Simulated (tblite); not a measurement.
## C6H13FSi2: geometry relaxation (part 1 of 3)

C6H13FSi2, computed with GFN2-xTB geometry optimisation, gas phase (tblite 0.8.0).

It belongs to a series of runs on one base structure; here: H on C replaced by ethynyl.

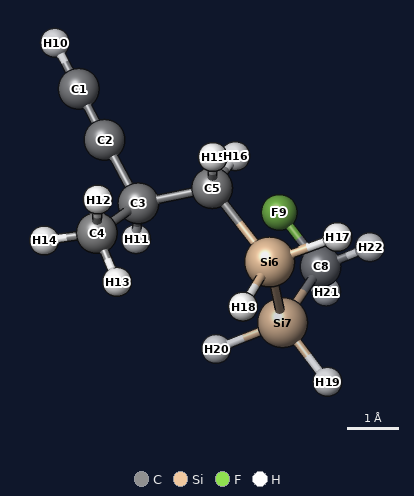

Figure 1. The input geometry (ball-and-stick view, seen at a tilt; atoms are numbered from 1 in the order of the input). Bond lengths as drawn: C–C 1.19 to 1.54 Å, C–F 1.36 Å, C–H 1.07 to 1.11 Å, C–Si 1.84 to 1.87 Å, H–Si 1.48 to 1.50 Å and Si–Si 2.31 Å.

The input
```
{"job": {"kind": "relax", "xc": "GFN2-xTB", "basis": "xTB"}, "charge": 0, "multiplicity": 1}
C     -2.909700     2.369100    -0.206400
C     -2.256200     1.379100    -0.268500
C     -1.415900     0.145000    -0.324100
C     -2.342300    -1.053300    -0.548900
C     -0.577100     0.028900     0.961900
Si     0.810200    -1.219900     0.968100
Si     2.413200    -0.690600    -0.611000
C      3.116800     0.959800    -0.189600
F      2.116500     1.878100    -0.190500
H     -3.512000     3.257200    -0.153700
H     -0.772100     0.236000    -1.204200
H     -3.013600    -1.215100     0.317000
H     -1.772800    -1.978800    -0.680300
H     -2.966700    -0.922100    -1.429900
H     -1.238900    -0.176100     1.807500
H     -0.127100     1.008400     1.188100
H      1.449800    -1.234200     2.320200
H      0.271600    -2.586500     0.716000
H      3.484600    -1.725300    -0.595300
H      1.801400    -0.702200    -1.958100
H      3.851000     1.284600    -0.923300
H      3.579100     0.977400     0.795100
```

The first line tells a small driver script what to run in tblite; the rest is the geometry in Å.

Run as:
```bash
OMP_NUM_THREADS=1 python <driver script> task.json out
```

Log
```
step      E/eV     max force
  0    -750.01349    2.364
  1    -750.04382    5.081
  2    -750.17424    0.661
  3    -750.19168    0.274
  4    -750.20574    0.201
  5    -750.21838    0.314
  6    -750.22901    0.258
  7    -750.23625    0.209
  8    -750.24143    0.161
  9    -750.24652    0.194
 10    -750.25064    0.144
 11    -750.25289    0.108
 12    -750.25426    0.081
 13    -750.25546    0.092
 14    -750.25655    0.092
 15    -750.25733    0.054
 16    -750.25778    0.051
 17    -750.25807    0.037
 18    -750.25828    0.035
 19    -750.25845    0.026
 20    -750.25861    0.033
 21    -750.25877    0.036
 22    -750.25892    0.027
 23    -750.25906    0.025
 24    -750.25917    0.022
 25    -750.25928    0.025
 26    -750.25939    0.029
 27    -750.25950    0.024
 28    -750.25963    0.024
 29    -750.25979    0.032
 30    -750.25999    0.035
 31    -750.26020    0.033
 32    -750.26040    0.034
 33    -750.26060    0.033
 34    -750.26082    0.036
 35    -750.26103    0.027
 36    -750.26120    0.028
 37    -750.26134    0.025
 38    -750.26146    0.027
 39    -750.26160    0.028
 40    -750.26178    0.030
 41    -750.26199    0.036
 42    -750.26223    0.037
 43    -750.26245    0.034
 44    -750.26264    0.029
 45    -750.26282    0.029
 46    -750.26301    0.033
 47    -750.26322    0.035
 48    -750.26343    0.032
 49    -750.26364    0.032
 50    -750.26390    0.039
 51    -750.26424    0.044
 52    -750.26459    0.051
 53    -750.26488    0.044
 54    -750.26510    0.037
 55    -750.26535    0.038
 56    -750.26569    0.045
 57    -750.26609    0.058
 58    -750.26647    0.050
 59    -750.26681    0.050
 60    -750.26708    0.069
 61    -750.26753    0.055
 62    -750.26799    0.042
 63    -750.26852    0.043
 64    -750.26884    0.053
 65    -750.26939    0.058
 66    -750.26989    0.060
 67    -750.27029    0.046
 68    -750.27056    0.036
 69    -750.27093    0.051
 70    -750.27140    0.064
 71    -750.27179    0.061
 72    -750.27203    0.059
 73    -750.27233    0.031
 74    -750.27263    0.028
 75    -750.27285    0.031
 76    -750.27308    0.033
 77    -750.27335    0.039
 78    -750.27372    0.038
 79    -750.27411    0.036
 80    -750.27438    0.031
 81    -750.27457    0.035
 82    -750.27472    0.034
 83    -750.27490    0.030
 84    -750.27521    0.019
 85    -750.27537    0.023
 86    -750.27553    0.027
 87    -750.27565    0.024
 88    -750.27577    0.021
 89    -750.27591    0.018
 90    -750.27609    0.021
 91    -750.27626    0.025
 92    -750.27640    0.025
 93    -750.27650    0.022
 94    -750.27659    0.022
 95    -750.27671    0.025
 96    -750.27689    0.034
 97    -750.27707    0.032
 98    -750.27722    0.021
 99    -750.27734    0.022
100    -750.27745    0.023
101    -750.27759    0.035
102    -750.27774    0.034
103    -750.27787    0.023
104    -750.27796    0.026
105    -750.27807    0.045
106    -750.27817    0.129
107    -750.27842    0.057
108    -750.27876    0.089
109    -750.27906    0.089
110    -750.27929    0.043
111    -750.27964    0.070
112    -750.28011    0.139
113    -750.28055    0.134
114    -750.28080    0.061
115    -750.28096    0.028
116    -750.28111    0.130
117    -750.28138    0.127
118    -750.28174    0.062
119    -750.28193    0.027
120    -750.28203    0.052
121    -750.28214    0.048
122    -750.28229    0.028
123    -750.28240    0.021
124    -750.28249    0.020
125    -750.28261    0.026
126    -750.28270    0.021
127    -750.28278    0.024
128    -750.28287    0.027
129    -750.28298    0.024
130    -750.28311    0.025
131    -750.28323    0.017
132    -750.28331    0.016
133    -750.28337    0.016
134    -750.28343    0.019
135    -750.28352    0.024
136    -750.28361    0.024
137    -750.28371    0.024
138    -750.28381    0.023
139    -750.28390    0.017
140    -750.28399    0.024
141    -750.28407    0.019
142    -750.28414    0.019
143    -750.28424    0.023
144    -750.28435    0.024
145    -750.28446    0.018
146    -750.28454    0.014
147    -750.28461    0.018
148    -750.28466    0.018
149    -750.28470    0.015
150    -750.28474    0.012
151    -750.28477    0.011
152    -750.28481    0.019
153    -750.28484    0.016
154    -750.28487    0.014
155    -750.28489    0.008
```

Trajectory as extended XYZ (Å, eV, eV/Å), 22 of the 156 frames kept, from step=0 to step=155
```
22
Properties=species:S:1:pos:R:3:forces:R:3 step=0 energy=-750.01349
C    -2.9097    2.3691   -0.2064   -1.0110   1.4690   0.1100
C    -2.2562    1.3791   -0.2685    1.2550  -1.6950  -0.0270
C    -1.4159    0.1450   -0.3241   -0.8010   0.7300   0.0860
C    -2.3423   -1.0533   -0.5489   -0.2050  -0.4720   0.5410
C    -0.5771    0.0289    0.9619   -0.5820   0.6970   0.1730
Si    0.8102   -1.2199    0.9681    0.6320  -0.8680   0.0850
Si    2.4132   -0.6906   -0.6110   -0.8230  -2.1860  -0.3630
C     3.1168    0.9598   -0.1896    0.9930   0.5560  -0.0180
F     2.1165    1.8781   -0.1905   -0.5290   0.6800   0.0730
H    -3.5120    3.2572   -0.1537    0.4970  -0.7300  -0.0510
H    -0.7721    0.2360   -1.2042    0.1590   0.0840   0.0580
H    -3.0136   -1.2151    0.3170    0.3380   0.2220  -0.3810
H    -1.7728   -1.9788   -0.6803    0.0320   0.2250   0.0120
H    -2.9667   -0.9221   -1.4299    0.0490   0.1390   0.0020
H    -1.2389   -0.1761    1.8075   -0.1700   0.0410  -0.0770
H    -0.1271    1.0084    1.1881   -0.1740  -0.1030  -0.1810
H     1.4498   -1.2342    2.3202   -0.3020  -0.0210  -0.2600
H     0.2716   -2.5865    0.7160    0.1300   0.2820   0.1490
H     3.4846   -1.7253   -0.5953   -0.1080   0.4280  -0.1060
H     1.8014   -0.7022   -1.9581    0.2970   0.1720   0.0700
H     3.8510    1.2846   -0.9233    0.2200   0.2480  -0.0620
H     3.5791    0.9774    0.7951    0.1040   0.1030   0.1680
22
Properties=species:S:1:pos:R:3:forces:R:3 step=7 energy=-750.23625
C    -2.9037    2.3480   -0.2026    0.0030  -0.0170   0.0150
C    -2.2368    1.3568   -0.2613   -0.0680   0.0500   0.0260
C    -1.4339    0.1494   -0.3137    0.0390   0.0080  -0.0230
C    -2.3436   -1.0576   -0.5360    0.0060  -0.0310   0.0090
C    -0.6069    0.0411    0.9744   -0.0440   0.0210   0.0630
Si    0.7882   -1.2503    0.9796    0.0580  -0.0450  -0.0670
Si    2.3741   -0.7775   -0.6226    0.1300   0.1500  -0.0660
C     3.1316    0.9499   -0.2093    0.0380   0.0930   0.0250
F     2.1265    1.9020   -0.1843   -0.0770  -0.0260  -0.0500
H    -3.4829    3.2191   -0.1569   -0.0380   0.0640   0.0030
H    -0.7634    0.2513   -1.1733    0.1230  -0.0300  -0.0530
H    -3.0048   -1.1950    0.3178    0.0200  -0.0140   0.0000
H    -1.7493   -1.9575   -0.6727   -0.0110  -0.0320   0.0190
H    -2.9591   -0.9076   -1.4212    0.0140  -0.0070   0.0020
H    -1.2838   -0.1582    1.8064   -0.0740   0.0730   0.0480
H    -0.1540    1.0188    1.1623   -0.0350  -0.0130   0.0300
H     1.4061   -1.2438    2.3136   -0.0840  -0.0190   0.0710
H     0.2663   -2.6009    0.7468   -0.0810  -0.0840   0.0760
H     3.5195   -1.7015   -0.6270   -0.0280   0.0910  -0.0710
H     1.8445   -0.6799   -1.9912    0.1140   0.0060   0.0000
H     3.8708    1.3203   -0.9253   -0.0370  -0.1120  -0.0400
H     3.5842    0.9925    0.7863    0.0330  -0.1260  -0.0160
22
Properties=species:S:1:pos:R:3:forces:R:3 step=15 energy=-750.25733
C    -2.9076    2.3478   -0.1966    0.0170  -0.0170  -0.0060
C    -2.2384    1.3580   -0.2657   -0.0040   0.0110  -0.0050
C    -1.4283    0.1514   -0.3124    0.0060   0.0020  -0.0110
C    -2.3338   -1.0597   -0.5355   -0.0130  -0.0190   0.0130
C    -0.6185    0.0409    0.9858   -0.0230   0.0420   0.0230
Si    0.7758   -1.2606    0.9745   -0.0070   0.0100  -0.0010
Si    2.3751   -0.7669   -0.6303    0.0280   0.0040  -0.0340
C     3.1327    0.9533   -0.2146    0.0000  -0.0150  -0.0020
F     2.1245    1.9015   -0.1906    0.0270   0.0060   0.0160
H    -3.4856    3.2220   -0.1535   -0.0070  -0.0020   0.0080
H    -0.7373    0.2457   -1.1590    0.0170   0.0130  -0.0400
H    -2.9933   -1.1939    0.3195   -0.0130  -0.0040   0.0070
H    -1.7461   -1.9655   -0.6648    0.0230   0.0130  -0.0030
H    -2.9501   -0.9130   -1.4202    0.0100  -0.0100  -0.0130
H    -1.3106   -0.1340    1.8121   -0.0020  -0.0430   0.0220
H    -0.1644    1.0166    1.1766    0.0310   0.0110   0.0070
H     1.3568   -1.2560    2.3262    0.0020   0.0030   0.0380
H     0.2404   -2.6165    0.7842   -0.0340  -0.0130  -0.0080
H     3.5375   -1.6663   -0.6634   -0.0120   0.0130   0.0060
H     1.8982   -0.6643   -2.0168    0.0000   0.0090   0.0030
H     3.8680    1.3061   -0.9430   -0.0400  -0.0310   0.0200
H     3.5946    0.9727    0.7775   -0.0070   0.0190  -0.0400
22
Properties=species:S:1:pos:R:3:forces:R:3 step=22 energy=-750.25892
C    -2.9065    2.3482   -0.1984    0.0060  -0.0150   0.0010
C    -2.2372    1.3587   -0.2703    0.0010   0.0110   0.0150
C    -1.4255    0.1535   -0.3136    0.0000  -0.0030   0.0100
C    -2.3303   -1.0601   -0.5346    0.0050  -0.0120   0.0020
C    -0.6185    0.0444    0.9887   -0.0050   0.0040  -0.0060
Si    0.7736   -1.2609    0.9771   -0.0080   0.0040  -0.0040
Si    2.3713   -0.7679   -0.6329    0.0080   0.0090  -0.0010
C     3.1285    0.9513   -0.2152    0.0190  -0.0020  -0.0040
F     2.1280    1.9070   -0.1854    0.0150  -0.0070   0.0030
H    -3.4882    3.2195   -0.1495   -0.0070   0.0050  -0.0020
H    -0.7350    0.2472   -1.1625    0.0050   0.0010   0.0120
H    -2.9934   -1.1956    0.3183    0.0170   0.0070  -0.0090
H    -1.7376   -1.9627   -0.6623    0.0120   0.0000   0.0100
H    -2.9439   -0.9193   -1.4223    0.0100   0.0050  -0.0080
H    -1.3100   -0.1418    1.8147    0.0100   0.0110  -0.0220
H    -0.1608    1.0185    1.1843   -0.0210  -0.0150   0.0000
H     1.3487   -1.2566    2.3333    0.0010  -0.0040  -0.0010
H     0.2256   -2.6132    0.7854   -0.0090   0.0030  -0.0020
H     3.5389   -1.6609   -0.6645   -0.0190   0.0060   0.0040
H     1.9019   -0.6586   -2.0222   -0.0070  -0.0030   0.0180
H     3.8607    1.2949   -0.9501   -0.0260   0.0000   0.0060
H     3.5993    0.9737    0.7721   -0.0060  -0.0030  -0.0230
22
Properties=species:S:1:pos:R:3:forces:R:3 step=30 energy=-750.25999
C    -2.9087    2.3467   -0.1969    0.0100  -0.0190   0.0020
C    -2.2352    1.3597   -0.2649   -0.0140   0.0020  -0.0320
C    -1.4210    0.1563   -0.3140    0.0100   0.0040   0.0250
C    -2.3185   -1.0616   -0.5373    0.0080   0.0020   0.0080
C    -0.6194    0.0464    0.9903   -0.0030   0.0100   0.0160
Si    0.7686   -1.2608    0.9789   -0.0180   0.0000   0.0150
Si    2.3630   -0.7666   -0.6292    0.0150   0.0090  -0.0110
C     3.1278    0.9500   -0.2205    0.0220   0.0180   0.0010
F     2.1334    1.9108   -0.1760   -0.0070  -0.0050   0.0050
H    -3.4928    3.2164   -0.1483   -0.0050   0.0040   0.0040
H    -0.7270    0.2532   -1.1598   -0.0090   0.0140   0.0080
H    -2.9848   -1.1948    0.3138    0.0030   0.0010  -0.0300
H    -1.7191   -1.9618   -0.6538   -0.0080   0.0130  -0.0070
H    -2.9247   -0.9257   -1.4308    0.0010  -0.0130   0.0040
H    -1.3147   -0.1455    1.8114    0.0070   0.0210  -0.0080
H    -0.1666    1.0216    1.1903   -0.0080  -0.0180   0.0100
H     1.3425   -1.2624    2.3348    0.0050  -0.0080   0.0090
H     0.2060   -2.6065    0.7837    0.0100  -0.0070   0.0020
H     3.5286   -1.6599   -0.6598    0.0000  -0.0130  -0.0010
H     1.8912   -0.6570   -2.0161   -0.0150  -0.0070  -0.0100
H     3.8496    1.2919   -0.9664   -0.0110  -0.0060   0.0140
H     3.6115    0.9694    0.7604    0.0060   0.0000  -0.0230
22
Properties=species:S:1:pos:R:3:forces:R:3 step=37 energy=-750.26134
C    -2.9143    2.3435   -0.1923   -0.0020   0.0000  -0.0120
C    -2.2387    1.3592   -0.2716   -0.0030   0.0010   0.0220
C    -1.4146    0.1630   -0.3117    0.0120  -0.0040   0.0070
C    -2.2985   -1.0629   -0.5440   -0.0080   0.0010  -0.0040
C    -0.6245    0.0530    0.9996    0.0050  -0.0010   0.0140
Si    0.7598   -1.2597    0.9868   -0.0070   0.0070   0.0150
Si    2.3527   -0.7645   -0.6264   -0.0130  -0.0060   0.0110
C     3.1300    0.9500   -0.2307    0.0090   0.0050   0.0030
F     2.1379    1.9115   -0.1582   -0.0040  -0.0020   0.0050
H    -3.5010    3.2113   -0.1457   -0.0140   0.0090   0.0030
H    -0.7138    0.2709   -1.1497    0.0100  -0.0100  -0.0100
H    -2.9765   -1.1951    0.2972   -0.0060  -0.0110  -0.0070
H    -1.6930   -1.9600   -0.6478    0.0040   0.0120  -0.0030
H    -2.8941   -0.9394   -1.4458   -0.0030   0.0120  -0.0180
H    -1.3278   -0.1368    1.8137    0.0040  -0.0030   0.0060
H    -0.1715    1.0258    1.2080    0.0000  -0.0020  -0.0100
H     1.3371   -1.2787    2.3417   -0.0050   0.0040   0.0000
H     0.1900   -2.6025    0.7840    0.0230   0.0080   0.0060
H     3.5110   -1.6670   -0.6555    0.0040  -0.0060  -0.0130
H     1.8652   -0.6622   -2.0089    0.0020  -0.0030  -0.0060
H     3.8356    1.2952   -0.9899   -0.0110  -0.0070  -0.0120
H     3.6383    0.9649    0.7372    0.0000  -0.0040   0.0030
```

Run time: the GFN2-xTB geometry optimisation behind this (22 atoms in its input) needed 1.6 s on one thread of Arm Neoverse V1, with a peak memory of 0.18 GiB. The host was shared, so the time is rough.
